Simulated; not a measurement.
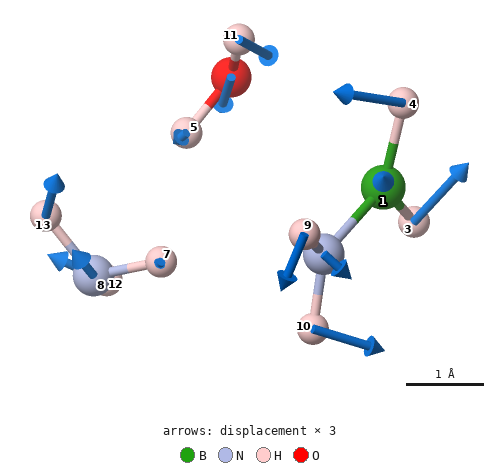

A relaxation of BN2H9O. The starting structure is drawn; blue arrows show the displacements, 3 times their true length. The two geometries are superimposed by the best rigid fit.

A ball-and-stick model, seen at a tilt.

The run was meant to prepare an end point of a later path (reaction) calculation, from a guessed geometry; whether the relaxed structure still is that end point isn't judged here.

The calculation used an electronic-structure code, RKS B3LYP/def2-SVP. (no spin polarisation; force threshold 0.03 eV/Å; at most 50 steps)

> What happened in the run?

The energy falls by 0.112 eV in 14 accepted moves (16 points after the start). The largest force component goes from 2.2 to 0.025 eV/Å. The line search rejected the trial steps at points 6, 13 of the run, counted from 0. The forces were under the threshold at step 10 (counted from 0), but the run went on from there. The largest moves after the best rigid fit, 0.41 Å, are those of H atoms. Largest moves by element: H 0.41 Å, O 0.31 Å, N 0.19 Å, B 0.17 Å. Some distances before and after: B–N 1.473 → 1.398 Å, B–H 1.205 → 1.210 Å. Cost: 41 s on 2 threads of Arm Neoverse V1, with other jobs on the host, peak memory 0.2 GiB.
